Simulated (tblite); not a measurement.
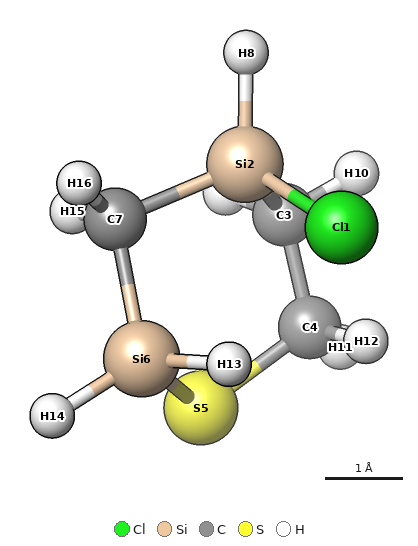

Figure 1. The input geometry (ball-and-stick view, seen at a tilt; atoms are numbered from 1 in the order of the input). Bond lengths as drawn: Cl–Si 2.10 Å, C–C 1.51 Å, C–H 1.10 to 1.13 Å, C–S 1.80 Å, C–Si 1.83 to 1.88 Å, H–Si 1.46 to 1.49 Å and S–Si 2.15 Å.

C$_{3}$H$_{9}$ClSSi$_{2}$: geometry relaxation (part 1 of 2)

C$_{3}$H$_{9}$ClSSi$_{2}$, computed with GFN2-xTB geometry optimisation, gas phase (tblite 0.8.0).

It belongs to a series of runs on one base structure; here: constitutional isomer.

## Input
```
{"job": {"kind": "relax", "xc": "GFN2-xTB", "basis": "xTB"}, "charge": 0, "multiplicity": 1}
Cl     0.001100     0.665300     2.367000
Si     0.077300    -0.936500     1.003900
C     -1.356500    -0.787500    -0.131100
C     -1.643300     0.622800    -0.600300
S     -0.335200     1.303200    -1.640900
Si     1.467500     1.190900    -0.481500
C      1.615800    -0.622200    -0.030100
H      0.147100    -2.207400     1.728300
H     -1.227400    -1.515400    -0.955400
H     -2.271800    -1.119400     0.442800
H     -2.592700     0.600900    -1.187600
H     -1.708400     1.270400     0.295200
H      1.170700     1.899200     0.789700
H      2.645900     1.701300    -1.172900
H      1.461200    -1.199300    -0.956000
H      2.541100    -0.857300     0.517500
```

The first line tells a small driver script what to run in tblite; the rest is the geometry in Å.

Hardware: 1 CPU thread, shared host.

Launch command:
```bash
OMP_NUM_THREADS=1 python <driver script> task.json out
```

## The program's output
```
step      E/eV     max force
  0    -606.95672    2.149
  1    -607.14006    1.062
  2    -607.24480    0.833
  3    -607.32166    0.736
  4    -607.38980    0.824
  5    -607.43470    0.587
  6    -607.46638    0.502
  7    -607.49210    0.400
  8    -607.51418    0.395
  9    -607.53067    0.387
 10    -607.54377    0.305
 11    -607.55376    0.247
 12    -607.56145    0.225
 13    -607.56947    0.220
 14    -607.57893    0.277
 15    -607.58862    0.304
 16    -607.59789    0.240
 17    -607.60617    0.251
 18    -607.61362    0.244
 19    -607.62026    0.210
 20    -607.62524    0.192
 21    -607.62909    0.147
 22    -607.63305    0.159
 23    -607.63788    0.234
 24    -607.64360    0.229
 25    -607.64922    0.148
 26    -607.65361    0.149
 27    -607.65718    0.155
 28    -607.66065    0.136
 29    -607.66394    0.138
 30    -607.66725    0.154
 31    -607.67073    0.178
 32    -607.67404    0.158
 33    -607.67668    0.118
 34    -607.67841    0.083
 35    -607.67962    0.093
 36    -607.68076    0.098
 37    -607.68189    0.094
 38    -607.68288    0.074
 39    -607.68364    0.061
 40    -607.68419    0.061
 41    -607.68458    0.057
 42    -607.68493    0.057
 43    -607.68532    0.045
 44    -607.68581    0.055
 45    -607.68624    0.060
 46    -607.68653    0.044
 47    -607.68673    0.027
 48    -607.68686    0.027
 49    -607.68701    0.039
 50    -607.68722    0.046
 51    -607.68746    0.041
 52    -607.68765    0.029
 53    -607.68776    0.026
 54    -607.68784    0.019
 55    -607.68792    0.021
 56    -607.68801    0.023
 57    -607.68809    0.023
 58    -607.68816    0.021
 59    -607.68822    0.018
 60    -607.68828    0.018
 61    -607.68833    0.015
 62    -607.68837    0.015
 63    -607.68840    0.016
 64    -607.68844    0.016
 65    -607.68848    0.015
 66    -607.68853    0.017
 67    -607.68857    0.015
 68    -607.68862    0.016
 69    -607.68867    0.022
 70    -607.68872    0.020
 71    -607.68877    0.016
 72    -607.68881    0.016
 73    -607.68885    0.013
 74    -607.68888    0.013
 75    -607.68889    0.008
```

## Trajectory as extended XYZ (Å, eV, eV/Å), 30 of the 76 frames kept, from step=0 to step=75
```
16
Properties=species:S:1:pos:R:3:forces:R:3 step=0 energy=-606.95672
Cl    0.0011    0.6653    2.3670   -0.4570  -1.1280   0.2260
Si    0.0773   -0.9365    1.0039    1.1500   0.1230   1.8110
C    -1.3565   -0.7875   -0.1311   -1.8450  -0.9410  -0.0420
C    -1.6433    0.6228   -0.6003   -0.4950  -0.2060   0.4170
S    -0.3352    1.3032   -1.6409    0.1970   0.4060  -0.9830
Si    1.4675    1.1909   -0.4815    0.1080   0.8460   0.4530
C     1.6158   -0.6222   -0.0301    0.0440  -0.4340  -0.0540
H     0.1471   -2.2074    1.7283   -0.1010   0.1190   0.0360
H    -1.2274   -1.5154   -0.9554   -0.2460   0.5490   0.1640
H    -2.2718   -1.1194    0.4428    0.6100   0.1780  -0.6430
H    -2.5927    0.6009   -1.1876    0.7860   0.4750   0.3460
H    -1.7084    1.2704    0.2952   -0.3420  -0.1570  -0.5540
H     1.1707    1.8992    0.7897    0.5430   0.3060  -0.8680
H     2.6459    1.7013   -1.1729   -0.2900  -0.0010  -0.1360
H     1.4612   -1.1993   -0.9560    0.7070  -0.0620   0.4420
H     2.5411   -0.8573    0.5175   -0.3710  -0.0740  -0.6170
16
Properties=species:S:1:pos:R:3:forces:R:3 step=3 energy=-607.32166
Cl   -0.0324    0.5897    2.3949   -0.2720  -0.2540   0.6090
Si    0.1103   -0.9263    1.0794   -0.3470  -0.2760  -0.3960
C    -1.3925   -0.8180   -0.1123    0.6420   0.2360   0.2730
C    -1.6470    0.6019   -0.5853    0.4800   0.0320  -0.1620
S    -0.3271    1.3211   -1.6888   -0.0470  -0.1230   0.1700
Si    1.4678    1.2218   -0.4725   -0.1620  -0.2920  -0.4660
C     1.6067   -0.6239   -0.0284   -0.1390   0.2910   0.0780
H     0.1416   -2.2114    1.7408   -0.0060  -0.2070   0.2350
H    -1.2466   -1.4883   -0.9552   -0.0800   0.0080  -0.0760
H    -2.2751   -1.1256    0.4209   -0.4770  -0.2470   0.1120
H    -2.5560    0.6372   -1.1757   -0.0350   0.1750  -0.1660
H    -1.7331    1.2680    0.2674   -0.0950   0.1440   0.0230
H     1.2068    1.9359    0.7455    0.1860   0.6040   0.0790
H     2.6289    1.7045   -1.1867   -0.0330   0.0930  -0.2280
H     1.5095   -1.2119   -0.9349    0.2140  -0.1620   0.0290
H     2.5305   -0.8657    0.4795    0.1720  -0.0220  -0.1120
16
Properties=species:S:1:pos:R:3:forces:R:3 step=5 energy=-607.43470
Cl   -0.0719    0.5260    2.4550   -0.1350  -0.0380   0.4690
Si    0.1093   -0.9407    1.1002   -0.2050  -0.3640  -0.4120
C    -1.3811   -0.8237   -0.0863   -0.1990   0.1370  -0.1830
C    -1.6214    0.5944   -0.5856    0.0170   0.3250  -0.0630
S    -0.3254    1.3234   -1.7070   -0.0790  -0.1980   0.2760
Si    1.4572    1.2249   -0.4943   -0.0580  -0.0400  -0.0660
C     1.5946   -0.6098   -0.0233    0.1480  -0.1080  -0.0150
H     0.1380   -2.2282    1.7644    0.0240  -0.1830   0.1470
H    -1.2629   -1.4703   -0.9577    0.0920  -0.0630   0.1100
H    -2.3036   -1.1436    0.4124    0.1130   0.0420  -0.0400
H    -2.5329    0.6694   -1.1790    0.0570  -0.1540  -0.1450
H    -1.7530    1.2760    0.2513    0.1730   0.1260   0.1030
H     1.2426    1.9981    0.7196    0.0970   0.2630  -0.1060
H     2.6159    1.7126   -1.2118   -0.0290   0.0450  -0.2440
H     1.5523   -1.2293   -0.9187   -0.1360   0.0110   0.0190
H     2.5347   -0.8704    0.4494    0.1190   0.2010   0.1520
16
Properties=species:S:1:pos:R:3:forces:R:3 step=8 energy=-607.51418
Cl   -0.1170    0.4562    2.5438    0.0180  -0.3600  -0.1620
Si    0.0912   -0.9833    1.0869    0.1070   0.0900   0.2560
C    -1.3950   -0.8104   -0.0893   -0.0650  -0.0090  -0.0790
C    -1.6096    0.6170   -0.5863   -0.2690  -0.0550   0.1230
S    -0.3299    1.3063   -1.6993    0.1120   0.0230  -0.1140
Si    1.4517    1.2273   -0.5090    0.1990   0.0590   0.2150
C     1.5992   -0.6104   -0.0179    0.0070  -0.0510   0.0890
H     0.1373   -2.2607    1.7967   -0.0100  -0.0030  -0.0860
H    -1.2652   -1.4642   -0.9508    0.0490  -0.0260  -0.0630
H    -2.3141   -1.1491    0.4013    0.0540   0.1710  -0.0330
H    -2.5089    0.6774   -1.1983   -0.0700  -0.0700  -0.0530
H    -1.7468    1.2982    0.2511    0.1410   0.0830   0.0720
H     1.2824    2.0730    0.6799    0.0190  -0.0340  -0.1850
H     2.5970    1.7217   -1.2612   -0.1450  -0.0660  -0.1710
H     1.5687   -1.2418   -0.9065   -0.1400   0.0630  -0.0220
H     2.5514   -0.8481    0.4473   -0.0070   0.1840   0.2140
16
Properties=species:S:1:pos:R:3:forces:R:3 step=10 energy=-607.54377
Cl   -0.1373    0.3987    2.5772    0.0450  -0.2200  -0.1470
Si    0.0872   -0.9996    1.0929    0.0420   0.1040   0.0850
C    -1.4033   -0.8033   -0.0962    0.2640  -0.0700   0.1360
C    -1.6203    0.6263   -0.5801    0.0670  -0.0900  -0.0420
S    -0.3246    1.2978   -1.6997    0.1080   0.0250  -0.0170
Si    1.4619    1.2299   -0.5035    0.0380  -0.1100  -0.0440
C     1.6025   -0.6136   -0.0086   -0.0650   0.1000   0.1200
H     0.1365   -2.2777    1.8061   -0.0180   0.0050  -0.1590
H    -1.2620   -1.4637   -0.9518   -0.0100   0.0590  -0.0870
H    -2.3161   -1.1397    0.3946   -0.1030   0.0800   0.0310
H    -2.5040    0.6751   -1.2120   -0.1550   0.0430   0.0520
H    -1.7327    1.3153    0.2571    0.0160  -0.0130  -0.0300
H     1.3023    2.1081    0.6496   -0.0190   0.0110   0.0240
H     2.5780    1.7213   -1.2987   -0.0910  -0.0850  -0.1460
H     1.5650   -1.2425   -0.9018   -0.0370   0.1010   0.0850
H     2.5596   -0.8233    0.4634   -0.0800   0.0590   0.1400
16
Properties=species:S:1:pos:R:3:forces:R:3 step=13 energy=-607.56947
Cl   -0.1523    0.3242    2.5992    0.0180   0.1480   0.1620
Si    0.0895   -1.0080    1.1049   -0.0540  -0.1050  -0.1630
C    -1.3922   -0.8045   -0.0901   -0.0870   0.0510  -0.0580
C    -1.6188    0.6262   -0.5807    0.1430   0.0160  -0.0670
S    -0.3105    1.2923   -1.7020   -0.0730  -0.0220   0.0130
Si    1.4723    1.2247   -0.5046   -0.0880   0.0860  -0.0690
C     1.5996   -0.6050    0.0140    0.0190   0.0890   0.0540
H     0.1338   -2.2953    1.7939    0.0040  -0.0960  -0.1620
H    -1.2605   -1.4537   -0.9592    0.0030   0.0460   0.0460
H    -2.3238   -1.1216    0.3897    0.0820   0.0110   0.0090
H    -2.5112    0.6786   -1.2122    0.0690   0.0040   0.1810
H    -1.7193    1.3256    0.2537   -0.0080  -0.0990  -0.1030
H     1.3202    2.1417    0.6228   -0.0040  -0.0530   0.0270
H     2.5496    1.7093   -1.3525   -0.0170  -0.1010  -0.1050
H     1.5604   -1.2302   -0.8826    0.0480   0.0630   0.1340
H     2.5559   -0.7952    0.4942   -0.0540  -0.0390   0.0990
16
Properties=species:S:1:pos:R:3:forces:R:3 step=16 energy=-607.59789
Cl   -0.1629    0.2585    2.6436    0.0140   0.0890   0.0650
Si    0.0823   -1.0278    1.0987   -0.0540   0.0810   0.1690
C    -1.3855   -0.7980   -0.0914   -0.1390   0.0160  -0.1150
C    -1.5962    0.6265   -0.5913   -0.1470   0.0580   0.1090
S    -0.3043    1.2836   -1.7075   -0.0940   0.0250  -0.2190
Si    1.4722    1.2322   -0.5174   -0.0050   0.1790   0.0220
C     1.5980   -0.5762    0.0530    0.0270   0.0200  -0.0070
H     0.1309   -2.3340    1.7441    0.0020  -0.1440  -0.1430
H    -1.2581   -1.4366   -0.9643   -0.0160  -0.1140  -0.0110
H    -2.3219   -1.0966    0.3878    0.0540  -0.0520  -0.0020
H    -2.5133    0.6828   -1.1824    0.0840  -0.0170  -0.0470
H    -1.7020    1.3228    0.2364    0.0740   0.0790   0.1380
H     1.3381    2.1685    0.5984    0.0160  -0.0530  -0.0140
H     2.5113    1.6737   -1.4360    0.0050  -0.0900  -0.0070
H     1.5628   -1.2032   -0.8373    0.1600  -0.0590  -0.0050
H     2.5410   -0.7674    0.5543    0.0180  -0.0180   0.0650
16
Properties=species:S:1:pos:R:3:forces:R:3 step=18 energy=-607.61362
Cl   -0.1683    0.2296    2.6774    0.0090  -0.0070  -0.0370
Si    0.0724   -1.0344    1.1041    0.0140   0.1200   0.1180
C    -1.3895   -0.7924   -0.0993    0.1330  -0.0560   0.0820
C    -1.5902    0.6316   -0.5908   -0.0690   0.0520   0.0590
S    -0.3092    1.2799   -1.7259   -0.0300   0.0040  -0.0700
Si    1.4693    1.2488   -0.5266   -0.0290  -0.0950  -0.0830
C     1.5985   -0.5562    0.0755   -0.0390  -0.0100   0.0040
H     0.1294   -2.3684    1.7028   -0.0160  -0.0220  -0.1450
H    -1.2586   -1.4350   -0.9677   -0.0370  -0.1010  -0.0340
H    -2.3180   -1.0877    0.3872   -0.0930  -0.0850   0.0020
H    -2.5085    0.6852   -1.1678   -0.1070   0.0460  -0.1800
H    -1.6869    1.3265    0.2362    0.0920   0.1260   0.1880
H     1.3498    2.1813    0.5850   -0.0020   0.0560   0.0420
H     2.4902    1.6455   -1.4854    0.0300  -0.0480   0.0400
H     1.5786   -1.1920   -0.8098    0.1580  -0.0460  -0.0090
H     2.5332   -0.7534    0.5938   -0.0150   0.0660   0.0230
16
Properties=species:S:1:pos:R:3:forces:R:3 step=21 energy=-607.62909
Cl   -0.1706    0.2108    2.7016   -0.0010  -0.0120  -0.0120
Si    0.0676   -1.0292    1.1177    0.0300  -0.0340  -0.1160
C    -1.3868   -0.7923   -0.0994   -0.0410   0.0330   0.0470
C    -1.5938    0.6406   -0.5844   -0.0030  -0.0270  -0.0140
S    -0.3190    1.2767   -1.7459   -0.0220  -0.0380   0.1400
Si    1.4617    1.2539   -0.5410   -0.0390  -0.1040  -0.0050
C     1.5962   -0.5421    0.0934    0.0060  -0.0330  -0.0130
H     0.1263   -2.3968    1.6487   -0.0180   0.0860  -0.0910
H    -1.2627   -1.4425   -0.9698   -0.0010   0.0580   0.0940
H    -2.3200   -1.0901    0.3853   -0.0040  -0.0430  -0.0290
H    -2.5126    0.6934   -1.1701   -0.0080   0.0810   0.0390
H    -1.6643    1.3390    0.2522    0.0230  -0.0480  -0.0650
H     1.3582    2.1932    0.5762   -0.0080  -0.0040  -0.0900
H     2.4778    1.6157   -1.5191    0.0350  -0.0170   0.0670
H     1.6106   -1.1879   -0.7861    0.0680  -0.0380   0.0310
H     2.5237   -0.7333    0.6293   -0.0170   0.1400   0.0170
16
Properties=species:S:1:pos:R:3:forces:R:3 step=23 energy=-607.63788
Cl   -0.1708    0.1965    2.7115    0.0040  -0.0270  -0.0170
Si    0.0681   -1.0271    1.1162   -0.0460  -0.0230  -0.0750
C    -1.3861   -0.7900   -0.0936   -0.2140   0.0580  -0.0750
C    -1.5972    0.6432   -0.5815   -0.0320  -0.0350   0.0250
S    -0.3259    1.2712   -1.7446   -0.0140  -0.0170   0.0140
Si    1.4545    1.2449   -0.5506    0.0460   0.0900   0.0650
C     1.5951   -0.5369    0.1037    0.0780  -0.0260  -0.0460
H     0.1224   -2.4051    1.6049   -0.0070   0.0070  -0.0120
H    -1.2650   -1.4421   -0.9631    0.0370   0.0700   0.0680
H    -2.3229   -1.0950    0.3820    0.0340  -0.0060   0.0140
H    -2.5190    0.7061   -1.1688    0.0800   0.0460   0.1640
H    -1.6472    1.3430    0.2573   -0.0530  -0.0780  -0.1060
H     1.3615    2.1995    0.5626   -0.0060  -0.0690  -0.1640
H     2.4732    1.5950   -1.5331    0.0030  -0.0230   0.0890
H     1.6360   -1.1884   -0.7689    0.0440  -0.0840   0.0120
H     2.5157   -0.7056    0.6547    0.0450   0.1160   0.0450
16
Properties=species:S:1:pos:R:3:forces:R:3 step=26 energy=-607.65361
Cl   -0.1798    0.1340    2.7481    0.0180  -0.0630  -0.0790
Si    0.0588   -1.0314    1.1062   -0.0270  -0.0030  -0.0080
C    -1.4040   -0.7788   -0.0871   -0.0140  -0.0500  -0.0340
C    -1.6017    0.6481   -0.5733    0.0080   0.0520   0.0110
S    -0.3390    1.2549   -1.7482    0.0360  -0.0030  -0.1410
Si    1.4462    1.2375   -0.5709    0.0560   0.0260  -0.0390
C     1.6022   -0.5218    0.1285    0.0570   0.0090  -0.0040
H     0.1122   -2.4354    1.5071    0.0000  -0.0310   0.0670
H    -1.2663   -1.4304   -0.9477    0.0160  -0.0180  -0.1330
H    -2.3342   -1.1032    0.3783   -0.0840   0.0380   0.0920
H    -2.5247    0.7426   -1.1445   -0.0820  -0.0130   0.0860
H    -1.6167    1.3489    0.2574   -0.1030   0.0530   0.0930
H     1.3773    2.2240    0.5040   -0.0270   0.0200  -0.0250
H     2.4544    1.5432   -1.5737    0.0600   0.0120   0.0400
H     1.7026   -1.1992   -0.7196    0.0480  -0.0560   0.0470
H     2.5049   -0.6241    0.7241    0.0360   0.0270   0.0260
16
Properties=species:S:1:pos:R:3:forces:R:3 step=28 energy=-607.66065
Cl   -0.1869    0.0923    2.7630    0.0140  -0.0230  -0.0510
Si    0.0528   -1.0375    1.1006    0.0530  -0.0470  -0.0640
C    -1.4164   -0.7769   -0.0870    0.1060  -0.0310   0.0020
C    -1.6027    0.6538   -0.5686    0.0120   0.0510  -0.0040
S    -0.3406    1.2465   -1.7592   -0.0170  -0.0390  -0.0150
Si    1.4482    1.2370   -0.5816   -0.0400  -0.0930  -0.0910
C     1.6104   -0.5160    0.1384   -0.0250   0.0240   0.0490
H     0.1077   -2.4510    1.4772    0.0040   0.0060   0.0550
H    -1.2658   -1.4234   -0.9505   -0.0670  -0.0070  -0.1030
H    -2.3464   -1.1031    0.3823   -0.0210   0.0580   0.0130
H    -2.5303    0.7591   -1.1265   -0.1190  -0.0230   0.0040
H    -1.6138    1.3558    0.2613   -0.0310   0.0490   0.1010
H     1.3857    2.2425    0.4700   -0.0380   0.0570   0.0470
H     2.4497    1.5246   -1.5903    0.1280   0.0320  -0.0220
H     1.7355   -1.2105   -0.6942    0.0580   0.0100   0.0810
H     2.5051   -0.5843    0.7536   -0.0180  -0.0250   0.0000
16
Properties=species:S:1:pos:R:3:forces:R:3 step=31 energy=-607.67073
Cl   -0.1843    0.0597    2.7573   -0.0030   0.0160   0.0020
Si    0.0532   -1.0468    1.0827    0.0240  -0.0670  -0.0020
C    -1.4230   -0.7769   -0.0920   -0.0060   0.0760  -0.0330
C    -1.6085    0.6651   -0.5610   -0.0680  -0.0380   0.0380
S    -0.3490    1.2324   -1.7736   -0.0980  -0.0260   0.0890
Si    1.4467    1.2281   -0.6029   -0.0080   0.0300  -0.0070
C     1.6203   -0.5087    0.1517    0.0060  -0.0080   0.0030
H     0.1037   -2.4630    1.4481    0.0130  -0.0110   0.0450
H    -1.2760   -1.4164   -0.9667   -0.1470   0.0750   0.0310
H    -2.3561   -1.0944    0.3898    0.1410   0.0440  -0.1000
H    -2.5534    0.7725   -1.0981    0.0540  -0.0110   0.0010
H    -1.6164    1.3643    0.2788    0.0660  -0.0590  -0.0590
H     1.3809    2.2541    0.4399   -0.0380  -0.0440  -0.0520
H     2.4701    1.5071   -1.5969    0.0440   0.0130  -0.0060
H     1.7818   -1.2238   -0.6565    0.0580   0.0390   0.0350
H     2.5025   -0.5443    0.7881   -0.0390  -0.0280   0.0150
16
Properties=species:S:1:pos:R:3:forces:R:3 step=34 energy=-607.67841
Cl   -0.1814    0.0296    2.7561   -0.0130  -0.0090  -0.0160
Si    0.0545   -1.0604    1.0668   -0.0100   0.0090   0.0340
C    -1.4258   -0.7681   -0.0974   -0.0110  -0.0160   0.0070
C    -1.6189    0.6717   -0.5505    0.0290   0.0020  -0.0050
S    -0.3699    1.2169   -1.7778    0.0220   0.0540  -0.0140
Si    1.4423    1.2212   -0.6275    0.0420   0.0120   0.0210
C     1.6294   -0.4985    0.1684    0.0240  -0.0080  -0.0250
H     0.1006   -2.4812    1.4088    0.0130  -0.0310   0.0510
H    -1.3038   -1.4015   -0.9772   -0.0640   0.0330  -0.0380
H    -2.3514   -1.0844    0.3864   -0.0190  -0.0310   0.0400
H    -2.5705    0.7873   -1.0717    0.0340  -0.0040  -0.0150
H    -1.6037    1.3662    0.2898    0.0490  -0.0020   0.0010
H     1.3721    2.2594    0.4041   -0.0340  -0.0420  -0.0630
H     2.4881    1.4832   -1.6101   -0.0740  -0.0020   0.0270
H     1.8395   -1.2289   -0.6123    0.0380   0.0250  -0.0380
H     2.4912   -0.5035    0.8327   -0.0250   0.0100   0.0330
16
Properties=species:S:1:pos:R:3:forces:R:3 step=36 energy=-607.68076
Cl   -0.1880    0.0042    2.7649   -0.0110   0.0040  -0.0110
Si    0.0539   -1.0686    1.0661    0.0050  -0.0010  -0.0400
C    -1.4279   -0.7656   -0.0973    0.0070  -0.0400   0.0130
C    -1.6185    0.6739   -0.5474    0.0620   0.0280  -0.0160
S    -0.3732    1.2148   -1.7795    0.0610   0.0470  -0.0200
Si    1.4447    1.2203   -0.6341   -0.0350  -0.0660  -0.0120
C     1.6333   -0.4951    0.1745   -0.0210   0.0000   0.0110
H     0.1003   -2.4929    1.4035    0.0130   0.0110   0.0270
H    -1.3183   -1.3913   -0.9830   -0.0130  -0.0170  -0.0490
H    -2.3524   -1.0821    0.3858   -0.0510  -0.0300   0.0780
H    -2.5701    0.7935   -1.0659    0.0020  -0.0030  -0.0170
H    -1.5946    1.3684    0.2904    0.0350   0.0290   0.0440
H     1.3728    2.2681    0.3811   -0.0310   0.0070   0.0080
H     2.4827    1.4759   -1.6223   -0.0290   0.0020  -0.0060
H     1.8613   -1.2280   -0.5986    0.0270   0.0250  -0.0340
H     2.4863   -0.4865    0.8504   -0.0220   0.0040   0.0260
```

Timing: the GFN2-xTB geometry optimisation behind this (16 atoms in its input) needed 0.66 s on one thread of Arm Neoverse V2, with a peak memory of 0.18 GiB. The machine was shared, so the time is rough.
